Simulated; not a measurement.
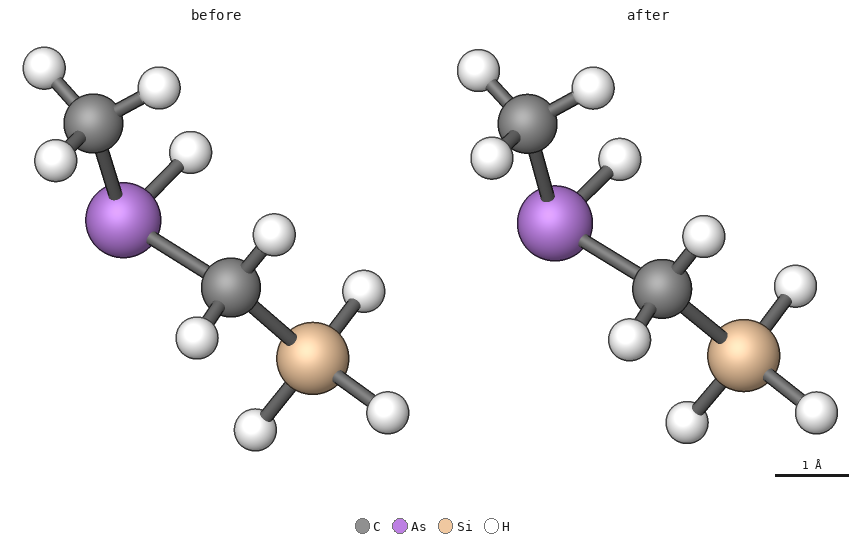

The structure of C₂H₉AsSi before (left) and after (right) a relaxation, at one scale.

Style: ball-and-stick. Shown from a free direction.

The start comes from PBE-D4/def2-SVP.

Method: RKS PBE0-D4/def2-TZVP. Set-up: force threshold 0.005 eV/Å; at most 150 steps.

What changed between the two?

Over 11 geometry steps the energy falls by 0.052 eV. The largest force component goes from 0.44 to 0.0046 eV/Å. The largest moves after the best rigid fit, 0.11 Å, are those of H atoms. Largest moves by element: H 0.11 Å, As 0.06 Å, Si 0.04 Å, C 0.03 Å. Some distances before and after: As–C 2.001 → 1.976 Å, C–Si 1.893 → 1.870 Å, H–Si 1.507 → 1.489 Å, As–H 1.545 → 1.527 Å.

Time and hardware: a run of the PBE0-D4/def2-TZVP relaxation behind this (13 atoms in its input) took 64 s of wall time on 4 threads of virtual AMD Turin. The host was shared with other jobs. The program was a development build.
